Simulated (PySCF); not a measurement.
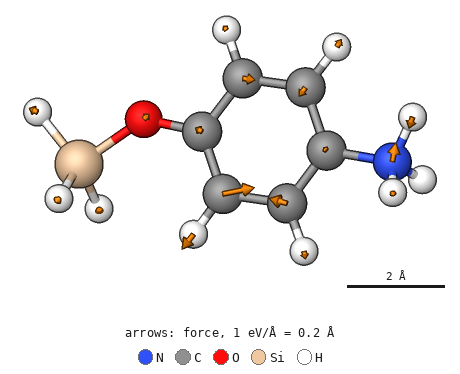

Starting geometry of C6H10NOSi (charge +1) with the computed forces as orange arrows. A ball-and-stick model, seen from a free direction.

The start comes from GFN2-xTB. Its atoms were then displaced at random by about 0.01 Å.

Computed with PBE0-D3(BJ)/def2-SVP geometry optimisation, gas phase in PySCF 2.14.0, density-fitted response routines. 

> What follows when this structure is relaxed?

It isn't relaxed: the largest force vector, on a C atom, is 3.63 eV/Å. The final displacements have little in common with the starting forces (cosine between the two patterns 0.23). The largest move after the best rigid fit is that of an H atom, 0.23 Å. By element the largest moves are H 0.23 Å, O 0.09 Å, C 0.07 Å, Si 0.03 Å. N stays in place. Among the contacts that change: C–H 1.040 → 1.092 Å, H–Si 1.433 → 1.479 Å, C–C 1.433 → 1.389 Å, H–Si 1.449 → 1.490 Å. Bond angles that change, for instance: O–Si–H 97.7° → 104.3°, C–O–Si 135.1° → 131.1°, H–Si–H 115.9° → 112.8°. After 7 geometry steps the energy has fallen by 0.312 eV.

Timing: the PBE0-D3(BJ)/def2-SVP geometry optimisation behind this (19 atoms in its input) took 1.9 min of wall time on one thread of Arm Neoverse V2, with a peak memory of 0.8 GiB. The host was shared with other jobs, which can slow a run.
